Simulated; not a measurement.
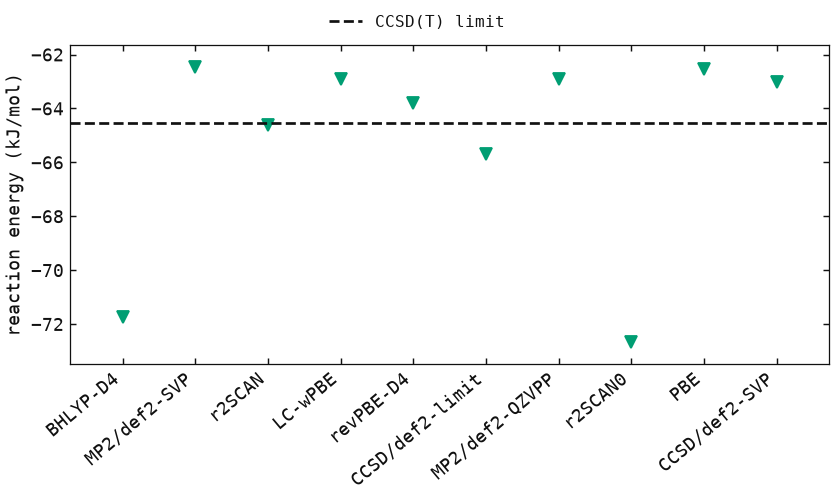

Electronic reaction energy of KHO ([OH][K]) + H₂S (S) → KHS ([SH][K]) + H₂O (O) (SMILES in brackets) at several levels (functionals in def2-TZVPP unless a basis is named), isolated molecules at PBE0-D4 triple-zeta geometries, minima by their frequencies, no zero-point or thermal terms. The line is frozen-core CCSD(T) at the basis limit (MP2 extrapolated from triple and quadruple zeta, plus CCSD(T) less MP2 in a smaller set). No dispersion term is added to r2SCAN, LC-wPBE, r2SCAN0 and PBE. The distance of MP2/def2-SVP, MP2/def2-QZVPP and CCSD/def2-SVP to the limit includes basis error. The limit lies 5.6 kJ/mol from CCSD(T)/def2-TZVPP, so the line itself is uncertain by a part of that.

Question: What range do the values span, the line included?

Answer: From −72.7 kJ/mol (r2SCAN0) to −62.5 kJ/mol (MP2/def2-SVP).

Question: What do zero-point energy and temperature add?

Answer: Zero-point change 5.2 kJ/mol; at 298.15 K and 1 bar the CCSD(T) limit plus thermal terms gives an enthalpy of reaction of −58.2 and a free energy of −62.9 kJ/mol (harmonic PBE0-D4 modes, ideal gas).

Known limits of this run: no scalar relativity up to krypton; outer-core shells are correlated without core-valence functions, which makes the correlated values less sure.
